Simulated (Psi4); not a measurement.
# PBE/def2-SVP (core potential) run of SnF4 (SMILES [F][Sn]([F])([F])[F])

What is the vertical ionisation energy of SnF4 at PBE/def2-SVP (core potential)? 

The calculation is run with Psi4 1.11.

20 further runs of the same task are left out: 20 that didn't finish.

## Step 1: The structure to begin with

SnF4: 5 atoms, total charge 0, spin state singlet. SMILES: `[F][Sn]([F])([F])[F]`. Geometry: relaxed at PBE0-D4/def2-TZVP.

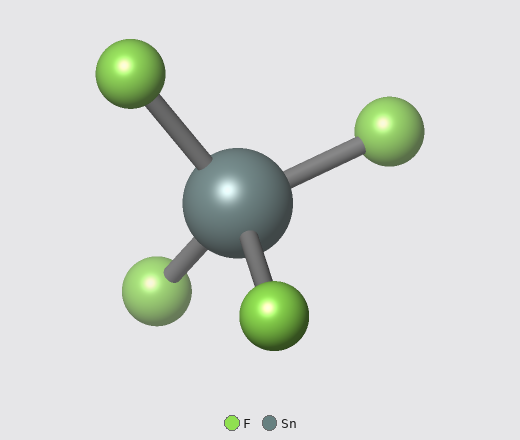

The structure, seen from a chosen angle (fluorine green, tin teal).

## Step 2: Energy and gradient at PBE/def2-SVP (core potential)

Input file calc.inp:

```
memory 2200 mb

molecule {
  0 1
  F
  Sn 1 1.876341
  F 2 1.876294 1 109.4565
  F 2 1.876316 3 109.4814 1 120.00498
  F 2 1.876359 3 109.48346 1 -120.00533
  symmetry c1
  no_reorient
  no_com
}

set basis def2-SVP
set puream true
set e_convergence 1e-09
set d_convergence 1e-08
set scf_type pk
set dft_radial_points 99
set dft_spherical_points 590

gradient("pbe")
print_variables()
```

Launch:

```bash
$ psi4 -i calc.inp -o calc.out -n 1
```

calc.out:

```text
Psi4 1.11 release

gradient() will perform analytic gradient computation.

   => Loading Basis Set <=

    Name: DEF2-SVP
    Role: ORBITAL
    Keyword: BASIS

    !!!  WARNING: ECP capability is in beta. Please check occupations closely.  !!!

         ---------------------------------------------------------
                                   SCF
                              RKS Reference
                        1 Threads,   2098 MiB Core
         ---------------------------------------------------------

  ==> Geometry <==

    Molecular point group: c1
    Full point group: C1

    Geometry (in Angstrom), charge = 0, multiplicity = 1:

       Center              X                  Y                   Z               Mass
    ------------   -----------------  -----------------  -----------------  -----------------
         F           -0.000000990890    -0.000025469966    -1.876330903984    18.998403162730
         SN          -0.000000990890    -0.000025469966     0.000010096016   119.902201630000
         F           -0.000000990890    -1.769173047478     0.624986914323    18.998403162730
         F           -1.531833455071     0.884639825958     0.625644452270    18.998403162730
         F            1.531841690533     0.884719436841     0.625635819695    18.998403162730

  Running in c1 symmetry.

  Rotational constants: A =      0.09453  B =      0.09450  C =      0.09450 [cm^-1]
  Rotational constants: A =   2834.04403  B =   2833.17452  C =   2833.10281 [MHz]
  Nuclear repulsion =  307.301561995961947

  Charge       = 0
  Multiplicity = 1
  Electrons    = 58
  Nalpha       = 29
  Nbeta        = 29

  ==> Algorithm <==

  SCF Algorithm Type is PK.
  DIIS enabled.
  MOM disabled.
  Fractional occupation disabled.
  Guess Type is SAD.
  Energy threshold   = 1.00e-09
  Density threshold  = 1.00e-08
  Integral threshold = 1.00e-12

  ==> Primary Basis <==

  Basis Set: DEF2-SVP
    Blend: DEF2-SVP
    Number of shells: 34
    Number of basis functions: 82
    Number of Cartesian functions: 88
    Spherical Harmonics?: true
    Max angular momentum: 2

  Core potential: DEF2-SVP
    Number of shells: 4
    Number of ECP primitives: 18
    Number of ECP core electrons: 28
    Max angular momentum: 3

  ==> DFT Potential <==

   => LibXC <=

    Version 7.1.2

   => Composite Functional: PBE <=

    PBE GGA Exchange-Correlation Functional

    Deriv               =              1
    GGA                 =           TRUE
    Meta                =          FALSE

    Exchange Hybrid     =          FALSE
    MP2 Hybrid          =          FALSE

   => Exchange Functionals <=

    1.0000     XC_GGA_X_PBE

   => Correlation Functionals <=

    1.0000     XC_GGA_C_PBE

   => LibXC Density Thresholds  <==

    XC_GGA_C_PBE:  1.00E-12
    XC_GGA_X_PBE:  1.00E-15

   => Molecular Quadrature <=

    Radial Scheme          =       TREUTLER
    Pruning Scheme         =           NONE
    Nuclear Scheme         =       TREUTLER

    Blocking Scheme        =         OCTREE
    BS radius alpha        =              1
    Pruning alpha          =              1
    Radial Points          =             99
    Spherical Points       =            590
    Total Points           =         280510
    Total Blocks           =           2117
    Max Points             =            256
    Max Functions          =             79
    Weights Tolerance      =       1.00E-15

  ==> Integral Setup <==

  Using in-core PK algorithm.
   Calculation information:
      Number of atoms:                   5
      Number of AO shells:              34
      Number of primitives:             71
      Number of atomic orbitals:        88
      Number of basis functions:        82

      Integral cutoff                 1.00e-12
      Number of threads:                 1

  Performing in-core PK
  Using 11583812 doubles for integral storage.
  We computed 147242 shell quartets total.
  Whereas there are 177310 unique shell quartets.

  ==> DiskJK: Disk-Based J/K Matrices <==

    J tasked:                  Yes
    K tasked:                   No
    wK tasked:                  No
    Memory [MiB]:             1125
    Schwarz Cutoff:          1E-12

  Cached 100.0% of DFT collocation blocks in 0.437 [GiB].

  Minimum eigenvalue in the overlap matrix is 4.3652461431E-02.
  Reciprocal condition number of the overlap matrix is 1.3228915049E-02.
    Using symmetric orthogonalization.

  ==> Pre-Iterations <==

  SCF Guess: Superposition of Atomic Densities via on-the-fly atomic UHF (no occupation information).

   -------------------------
    Irrep   Nso     Nmo
   -------------------------
     A         82      82
   -------------------------
    Total      82      82
   -------------------------

  ==> Iterations <==

                        Total Energy        Delta E     RMS |[F,P]|

   @RKS iter SAD:  -611.33200568884388   -6.11332e+02   0.00000e+00
   @RKS iter   1:  -612.87528034850845   -1.54327e+00   9.22883e-03 DIIS/ADIIS
   @RKS iter   2:  -612.31714126230304    5.58139e-01   1.80937e-02 DIIS/ADIIS
   @RKS iter   3:  -613.05004124834102   -7.32900e-01   1.64320e-03 DIIS/ADIIS
   @RKS iter   4:  -613.05451318261214   -4.47193e-03   9.92576e-04 DIIS/ADIIS
   @RKS iter   5:  -613.05676407787553   -2.25090e-03   2.18724e-04 DIIS/ADIIS
   @RKS iter   6:  -613.05688238543075   -1.18308e-04   2.48022e-05 DIIS
   @RKS iter   7:  -613.05688342173937   -1.03631e-06   1.59873e-05 DIIS
   @RKS iter   8:  -613.05688405167166   -6.29932e-07   1.39642e-06 DIIS
   @RKS iter   9:  -613.05688405621595   -4.54429e-09   9.23891e-08 DIIS
   @RKS iter  10:  -613.05688405624301   -2.70575e-11   1.33853e-08 DIIS
   @RKS iter  11:  -613.05688405624358   -5.68434e-13   2.33952e-09 DIIS
  Energy and wave function converged.

  ==> Post-Iterations <==

   Electrons on quadrature grid:
      Ntotal   =   57.9999966680 ; deviation = -3.332e-06

    Orbital Energies [Eh]
    ---------------------

    Doubly Occupied:

       1A    -24.275350     2A    -24.275335     3A    -24.275333
       4A    -24.275332     5A     -4.990599     6A     -3.373061
       7A     -3.373060     8A     -3.373056     9A     -1.105239
      10A     -1.105230    11A     -1.105216    12A     -1.072120
      13A     -1.037553    14A     -1.037548    15A     -0.986559
      16A     -0.986538    17A     -0.986535    18A     -0.520618
      19A     -0.423838    20A     -0.423824    21A     -0.423819
      22A     -0.369429    23A     -0.369422    24A     -0.368880
      25A     -0.368876    26A     -0.368875    27A     -0.359577
      28A     -0.359571    29A     -0.359565

    Virtual:

      30A     -0.158964    31A     -0.003418    32A     -0.003408
      33A     -0.003338    34A      0.123114    35A      0.211804
      36A      0.211810    37A      0.211843    38A      0.350708
      39A      0.350757    40A      0.486715    41A      0.486768
      42A      0.486774    43A      1.062836    44A      1.062865
      45A      1.062873    46A      1.118557    47A      1.118570
      48A      1.118578    49A      1.145674    50A      1.212498
      51A      1.212531    52A      1.212539    53A      1.249985
      54A      1.250047    55A      1.587635    56A      1.593588
      57A      1.593608    58A      1.593873    59A      2.915941
      60A      2.915945    61A      2.915952    62A      2.942977
      63A      2.942982    64A      2.942989    65A      2.950488
      66A      2.950489    67A      2.952892    68A      2.952900
      69A      2.952903    70A      2.998488    71A      2.998490
      72A      2.998509    73A      3.015094    74A      3.078131
      75A      3.078236    76A      3.108142    77A      3.108152
      78A      3.108249    79A     15.141504    80A     15.141574
      81A     15.142309    82A     51.778765

    Final Occupation by Irrep:
              A
    DOCC [    29 ]
    NA   [    29 ]
    NB   [    29 ]

  @RKS Final Energy:  -613.05688405624358

   => Energetics <=

    Nuclear Repulsion Energy =            307.3015619959619471
    One-Electron Energy =               -1545.7686782062669408
    Two-Electron Energy =                 685.0836066808224132
    DFT Exchange-Correlation Energy =     -59.6733745267610018
    Empirical Dispersion Energy =           0.0000000000000000
    VV10 Nonlocal Energy =                  0.0000000000000000
    Total Energy =                       -613.0568840562435753

Computation Completed

Properties will be evaluated at   0.000000,   0.000000,   0.000000 [a0]

Properties computed using the SCF density matrix

 Multipole Moments:

 ------------------------------------------------------------------------------------
     Multipole            Electronic (a.u.)      Nuclear  (a.u.)        Total (a.u.)
 ------------------------------------------------------------------------------------

 L = 1.  Multiply by 2.5417464519 to convert [e a0] to [Debye]
 Dipole X            :         -0.0000871            0.0000652           -0.0000219
 Dipole Y            :         -0.0019198            0.0016750           -0.0002448
 Dipole Z            :          0.0007604           -0.0006639            0.0000964
 Magnitude           :                                                    0.0002641

 ------------------------------------------------------------------------------------

	total time  =         10 seconds =       0.17 minutes

         ------------------------------------------------------------
                                   SCF GRAD
         ------------------------------------------------------------

  ==> Geometry <==

    Molecular point group: c1
    Full point group: C1

    Geometry (in Angstrom), charge = 0, multiplicity = 1:

       Center              X                  Y                   Z               Mass
    ------------   -----------------  -----------------  -----------------  -----------------
         F           -0.000000990890    -0.000025469966    -1.876330903984    18.998403162730
         SN          -0.000000990890    -0.000025469966     0.000010096016   119.902201630000
         F           -0.000000990890    -1.769173047478     0.624986914323    18.998403162730
         F           -1.531833455071     0.884639825958     0.625644452270    18.998403162730
         F            1.531841690533     0.884719436841     0.625635819695    18.998403162730

  Nuclear repulsion =  307.301561995961947

  ==> Basis Set <==

  Basis Set: DEF2-SVP
    Blend: DEF2-SVP
    Number of shells: 34
    Number of basis functions: 82
    Number of Cartesian functions: 88
    Spherical Harmonics?: true
    Max angular momentum: 2

  Core potential: DEF2-SVP
    Number of shells: 4
    Number of ECP primitives: 18
    Number of ECP core electrons: 28
    Max angular momentum: 3

  ==> DirectJKGrad: Integral-Direct SCF Gradients <==

    Gradient:                    1
    J tasked:                  Yes
    K tasked:                   No
    wK tasked:                  No
    Integrals threads:           1
    Schwarz Cutoff:          1E-12

  ==> DFT Potential <==

   => LibXC <=

    Version 7.1.2

   => Composite Functional: PBE <=

    PBE GGA Exchange-Correlation Functional

    Deriv               =              1
    GGA                 =           TRUE
    Meta                =          FALSE

    Exchange Hybrid     =          FALSE
    MP2 Hybrid          =          FALSE

   => Exchange Functionals <=

    1.0000     XC_GGA_X_PBE

   => Correlation Functionals <=

    1.0000     XC_GGA_C_PBE

   => LibXC Density Thresholds  <==

    XC_GGA_C_PBE:  1.00E-12
    XC_GGA_X_PBE:  1.00E-15

   => Molecular Quadrature <=

    Radial Scheme          =       TREUTLER
    Pruning Scheme         =           NONE
    Nuclear Scheme         =       TREUTLER

    Blocking Scheme        =         OCTREE
    BS radius alpha        =              1
    Pruning alpha          =              1
    Radial Points          =             99
    Spherical Points       =            590
    Total Points           =         280510
    Total Blocks           =           2117
    Max Points             =            256
    Max Functions          =             79
    Weights Tolerance      =       1.00E-15

  -Total Gradient:
     Atom            X                  Y                   Z
    ------   -----------------  -----------------  -----------------
       1        0.000010509922    -0.000120436518     0.029722486910
       2       -0.000020989716    -0.000028051583     0.000011799686
       3       -0.000062669089     0.028077247028    -0.009876848235
       4        0.024194093981    -0.013865349360    -0.010020339982
       5       -0.024235920356    -0.013969166988    -0.010039706059

	total time  =          6 seconds =       0.10 minutes

  Variable Map:
  ----------------------------------------------------------------------------
  "CURRENT ENERGY"              =>    -613.056884056244
  "CURRENT REFERENCE ENERGY"    =>    -613.056884056244
  "DD SOLVATION ENERGY"         =>       0.000000000000
  "DFT FUNCTIONAL TOTAL ENERGY" =>    -613.056884056244
  "DFT TOTAL ENERGY"            =>    -613.056884056244
  "DFT VV10 ENERGY"             =>       0.000000000000
  "DFT XC ENERGY"               =>     -59.673374526761
  "GRID ELECTRONS ALPHA"        =>      28.999998333986
  "GRID ELECTRONS BETA"         =>      28.999998333986
  "GRID ELECTRONS TOTAL"        =>      57.999996667972
  "NUCLEAR REPULSION ENERGY"    =>     307.301561995962
  "ONE-ELECTRON ENERGY"         =>   -1545.768678206267
  "PCM POLARIZATION ENERGY"     =>       0.000000000000
  "PE ENERGY"                   =>       0.000000000000
  "SCF ITERATION ENERGY"        =>    -613.056884056244
  "SCF ITERATIONS"              =>      11.000000000000
  "SCF TOTAL ENERGY"            =>    -613.056884056244
  "TWO-ELECTRON ENERGY"         =>     685.083606680822
  "XC GRID RADIAL POINTS"       =>      99.000000000000
  "XC GRID SPHERICAL POINTS"    =>     590.000000000000
  "XC GRID TOTAL POINTS"        =>  280510.000000000000

  Array Variable Map:
  ----------------------------------------------------------------------------
  "CURRENT DIPOLE"              =>      -0.000021897005 ... 0.000096403502 1 by 3
  "CURRENT GRADIENT"            =>       0.000010509922 ... -0.010039706059 5 by 3
  "DFT TOTAL GRADIENT"          =>       0.000010509922 ... -0.010039706059 5 by 3
  "SCF DIPOLE"                  =>      -0.000021897005 ... 0.000096403502 1 by 3
  "SCF TOTAL ENERGIES"          =>    -611.332005688844 ... -613.056884056244 1 by 12
  "SCF TOTAL GRADIENT"          =>       0.000010509922 ... -0.010039706059 5 by 3

    Psi4 run time: 0:00:16.17
```

Wall time 18 s (1 thread of Intel Xeon Platinum 8259CL at 2.50GHz (Skylake/Cascade Lake), shared host); peak memory 0.76 GiB.

(Continued in part 2 of 2.)
